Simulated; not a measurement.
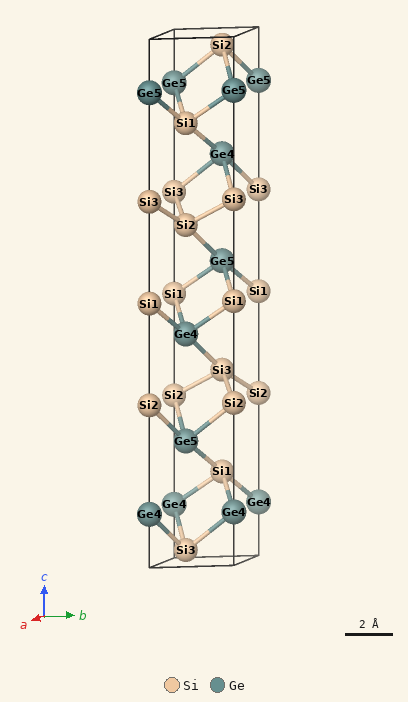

Figure 1. The structure as given in the input (ball-and-stick view of the cell 3 times as large as that of the calculation, set on its symmetry axes, seen slightly off an axis; atoms are numbered from 1 in the order of the input). Near neighbours in the crystal (not all of them lie inside the picture): Si has 6 Ge at 2.60 Å; Si has 3 Ge at 2.73 Å and 3 Si at 2.44 Å; Ge has 6 Si at 2.60 to 2.73 Å.

Single-point calculation of Ge2Si3

- system: Ge2Si3 (5 atoms in the cell)
- method: DFT, PBEsol, plane waves, PAW, no spin polarisation

The structure was made by a generator, so it may or may not be a known phase. Figures and captions count atoms from 1; the log counts them from 0 in places.

## The input
```yaml
crystal:
  lattice:
    - [1.8482029075, 1.0670604462, 7.5557444622]
    - [-1.8482029075, 1.0670604462, 7.5557444622]
    - [0.0, -2.1341208924, 7.5557444622]
  atoms:
    - { symbol: Si, position: [0.5, 0.5, 0.5] }
    - { symbol: Si, position: [0.3074106966, 0.3074106966, 0.3074106966] }
    - { symbol: Si, position: [0.6925893034, 0.6925893034, 0.6925893034] }
    - { symbol: Ge, position: [0.1012190073, 0.1012190073, 0.1012190073] }
    - { symbol: Ge, position: [0.8987809927, 0.8987809927, 0.8987809927] }
kpoints:
  mp_grid: { grid: [12, 12, 12] }
hamiltonian:
  xc: pbesol
scf:
  occupations: { method: gaussian, width: 0.1 }
output:
  forces: true
  eigenvalues: true
  stress: true
accuracy: medium
```

Hardware: 1 thread of AMD EPYC (Zen 3), 32 GiB of memory available, shared host.

Command:
```bash
dft run input.yaml --threads 1 --pin off --max-ram 2560MiB --backend cpu --events-out ev --progress --plain --runs-dir out
```

## Log
```
basis.fft_grid_basis auto: the FFT boxes are laid along the combinations [[1, 0, -1], [0, 1, -1], [0, 0, 1]] of the cell's own vectors, 3.696, 3.696 and 7.851 Å long. The dense box has 25×25×54 points. Along the cell's own vectors, as sized, it would have 54×54×54, 4.67 times as many. Of the 12 symmetry operations that the crystal satisfies within crystal.symmetry.tolerance (time reversal apart; of a slab, those that keep its plane) the dense box along the cell's own vectors carries 12, and the one as laid loses 8 of those. basis.fft_grid_basis: typed keeps the cell's own vectors: state it where this run's energies or levels are differenced outside the engine with another run's, or held beside a run that keeps those vectors.
Engine: dft, x86_64-unknown-linux-gnu
Pseudopotentials: kind: paw
Pseudopotential: Si, paw, valence charge 4, recommended cutoff 420 eV (normal), Si.paw
Pseudopotential: Ge, paw, valence charge 14, recommended cutoff 420 eV (normal), Ge.paw
Functional definition: PBEsol
  exchange = pbesol_x
  correlation = pbesol_c
Crystal: 5 atoms, lattice volume = 89.406 Å³
Basis set: ecut = 420 eV, 1735 PW (Γ), FFT grids on a1−a3, a2−a3, a3, exchange–correlation on 50×50×108 points (8 copies of the dense FFT grid, shifted against one another)
Bands: 25, of which v1, the nominal top of the filled ones, is band 20 counted from 1 (19 counted from 0)
Symmetry: 12 space group operations
Space group: R-3m (ITA 166), of the structure as read, at distance tolerance 4.5e-5 Å
k-points: 189 of 1728
Non-local potential: Si, projectors of the file, l = 0: 2, l = 1: 2, l = 2: 2
Non-local potential: Ge, projectors of the file, l = 0: 2, l = 1: 2, l = 2: 3, l = 3: 1
PAW form: soft (Blöchl's): semilocal exchange-correlation on the pseudo side does not see the compensation charge
PAW frozen core: Si, regenerated for the run's functional, and the local potential with it (the file was generated under x = pbe(κ = 0.804, μ = 0.2195149727645171), c = pbe(β = 0.06672455060314922))
PAW frozen core: Ge, regenerated for the run's functional, and the local potential with it (the file was generated under x = pbe(κ = 0.804, μ = 0.2195149727645171), c = pbe(β = 0.06672455060314922))
PAW one-centre angular grid: Si, 110 points (default); XC on 64 Gauss nodes
PAW one-centre angular grid: Ge, 590 points (default); XC on 64 Gauss nodes
Initial density: superposition of atomic densities (neutral atoms: chi_scale 0, normalization atom), corrected by the library's trained network
Initial wavefunctions: pseudopotential atomic-orbital guess
Functional: x = pbesol(κ = 0.804, μ = 0.12345679012345678), c = pbesol(β = 0.046)
SCF iter   1: F=—  HF=-10370.158626 eV  |F-HF|=—  |Δ(HF+E_count)|=         —  Δρ=3.10e-3  dr2=1.35e-2  ethr=1.77e-3  ⟨swp⟩=6.3  Hψ=22296  notcnv=0
preconditioner: auto → Kerker (q_TF=auto, 2.386 Å⁻¹)  [metal: Δε(μ)=0.002 eV  Ē_g=17.190 eV  σ=0.100 eV  W_gap=0.01  n_scr=22 (ndim 8)  ℏωp=24.8 eV  f_vac=0.000  D(μ)=2.39/eV (n_scr^D=16)]
SCF iter   2: F=—  HF=-10370.156234 eV  |F-HF|=—  |Δ(HF+E_count)|=   2.39e-3  Δρ=1.85e-3  dr2=4.69e-3  ethr=3.39e-5  ⟨swp⟩=1.0  Hψ=6237  notcnv=0
SCF iter   3: F=—  HF=-10370.155652 eV  |F-HF|=—  |Δ(HF+E_count)|=   5.83e-4  Δρ=4.06e-4  dr2=2.18e-4  ethr=1.17e-5  ⟨swp⟩=2.0  Hψ=5540  notcnv=0
SCF iter   4: F=—  HF=-10370.155625 eV  |F-HF|=—  |Δ(HF+E_count)|=   2.70e-5  Δρ=2.06e-4  dr2=3.67e-5  ethr=5.46e-7  ⟨swp⟩=2.1  Hψ=7556  notcnv=0
SCF iter   5: F=—  HF=-10370.155625 eV  |F-HF|=—  |Δ(HF+E_count)|=   2.12e-7  Δρ=6.40e-5  dr2=3.12e-6  ethr=9.18e-8  ⟨swp⟩=2.0  Hψ=6543  notcnv=0
SCF iter   6: F=—  HF=-10370.155622 eV  |F-HF|=—  |Δ(HF+E_count)|=   2.73e-6  Δρ=1.36e-5  dr2=1.35e-7  ethr=7.81e-9  ⟨swp⟩=2.0  Hψ=8368  notcnv=0
SCF iter   7: F=-10370.155622 eV  HF=-10370.155622 eV  |F-HF|=1.11e-8  |Δ(HF+E_count)|=   1.80e-8  Δρ=2.59e-6  dr2=1.56e-8  ethr=2.50e-10  ⟨swp⟩=5.8  Hψ=17401  notcnv=0
SCF 1 converged in 7 iterations: F = -10370.155622 eV  dr2 = 1.56e-8
  greatest PAW one-centre occupation: 0.998 electrons in one spin orbital (limit 2), on the Ge atom at site 4 (counted from 0), in its partial waves of l = 2
SCF converged after 7 iterations
Free energy (F): -10370.155622 eV
Harris-Foulkes:  -10370.155622 eV  (|F-HF|=1.11e-8)
Internal energy: -10370.143630 eV  (E = F + TS)
E sigma→0 (E₀):  -10370.149626 eV
Entropy (-TS):   -0.011992 eV (-2.398 meV/atom)
Fermi energy:    9.042259 eV
--- Per-component energies (eV) ---
  E_band       = -229.607366
  E_kinetic    = 340.649217
  E_local      = -5150.772954  (includes V_loc(G=0)·N_el)
  E_nonlocal   = 913.536454
  E_hartree    = 2281.296088
  E_xc         = -314.429481
  E_vxc        = -270.347859  (∫ρ·V_xc dr)
  E_paw        = -5449.754266  (= ΣΔE_a)
  E_vpaw       = -625.261207  (= ΣTr[D̂ρ^β])
  E_aug_tail   = 0.000627  (compensation charges beyond the density's cutoff)
  E_ewald      = -2992.599869
  E_core_change = 1.930554  (= ΣΔE_core)
  E_smearing   = -0.011992  (= −TS)
  E_closure    = 0.000000  (closes the sum)
  Σ components = -10370.155622   (vs F -10370.155622, Δ=0.00e0)
--- Forces (eV/Å), atoms counted from 1 ---
  atom   1  Si     0.00000000     0.00000000     0.00000000
  atom   2  Si     0.00000000    -0.00000000    -0.07614984
  atom   3  Si     0.00000000     0.00000000     0.07614984
  atom   4  Ge     0.00000000    -0.00000000    -0.00523972
  atom   5  Ge     0.00000000     0.00000000     0.00523972
  max |Σ_I F_I| component: 1.56e-17 eV/Å
--- Stress (GPa, compression-positive) ---
       -2.836364       0.000000       0.000000
        0.000000      -2.836364       0.000000
        0.000000       0.000000      -2.914292
  P = ⅓ Tr σ = -2.8623 GPa (-28.623 kbar)
--- Band table (eV; the first three rows and the last of 189) ---
  k-point 0: bands = ["-15.3994", "-15.3994", "-15.3977", "-15.3977", "-15.3866", "-15.3851", "-15.3805", "-15.3805", "-15.3748", "-15.3748", "-3.8208", "-1.4830", "-1.2013", "5.7407", "5.8219", "9.0903", "9.0903", "9.4600", "9.4600", "10.6236", "10.6236", "11.3149", "11.3149", "12.1343", "12.1686"]
  k-point 1: bands = ["-15.4002", "-15.3992", "-15.3979", "-15.3973", "-15.3862", "-15.3847", "-15.3804", "-15.3799", "-15.3750", "-15.3744", "-3.7222", "-1.4426", "-1.0552", "5.5221", "6.0453", "8.0758", "8.5576", "8.9970", "9.5536", "9.6140", "10.2995", "10.9909", "12.2225", "12.6995", "12.9664"]
  k-point 2: bands = ["-15.4023", "-15.3991", "-15.3987", "-15.3962", "-15.3855", "-15.3839", "-15.3797", "-15.3780", "-15.3755", "-15.3732", "-3.4268", "-1.2727", "-0.6702", "4.9775", "6.3108", "6.9410", "7.5202", "7.9296", "8.5001", "8.8045", "10.2110", "10.7202", "12.9640", "13.2681", "13.5576"]
  k-point 188: bands = ["-15.3993", "-15.3993", "-15.3979", "-15.3979", "-15.3859", "-15.3858", "-15.3805", "-15.3805", "-15.3747", "-15.3747", "-3.2278", "-3.1680", "1.2585", "2.2120", "9.1342", "9.1342", "9.6235", "9.6523", "9.6523", "9.8512", "9.8512", "10.5992", "12.0684", "12.4452", "13.2441"]
```

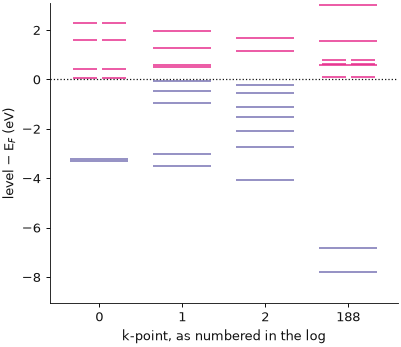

Figure 2. Kohn–Sham levels near the Fermi level (dotted) at the few k-points that the log prints; levels within 0.02 eV of each other stand side by side. The system is metallic on the full mesh.

## Results in brief

- outcome: converged
- space group (tolerance 0.01 Å): R-3m (166)
- electrons treated: 40
- free energy: −10370.1556 eV
- Fermi energy: 9.042 eV
- gap on the k-point mesh: none (metallic)
- pressure: −2.86 GPa
- largest force (length of the vector): 0.076 eV/Å
- wall time: 14 s
- peak memory: 0.62 GiB

Settings chosen away from the usual ones: hamiltonian.xc set to pbesol (from pbe); accuracy set to medium; basis.ecutwfc removed.
